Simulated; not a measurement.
# WSi₂P₄ bilayer from above and from the side

WSi₂P₄ bilayer; a = 3.440 Å in the plane. This is the relaxed structure, by r²SCAN with D4 dispersion.

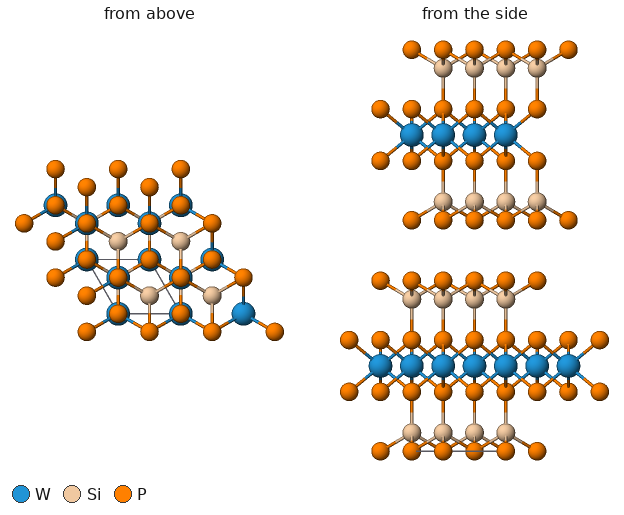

Two layers lie on one another. The gap between them, from the highest nuclei of one to the lowest of the next, measures 3.32 Å, and no bonds cross it. The closest atoms on its two sides are 3.87 Å apart. Around each W lie six P, at the corners of a trigonal prism, 2.44 Å away. Each Si has four P neighbours, 2.23–2.24 Å away, at the corners of a distorted tetrahedron. Seen from above, the lower neighbours of W hide right under the upper ones, as in any trigonal prism that stands upright.

Cost of the run (cell relaxation, r2SCAN-D4, Si2P4W, 14 atoms, k-mesh 12×12×1, cutoff 500 eV): 11 min of wall time on 4 threads of Arm Neoverse V2, shared host.
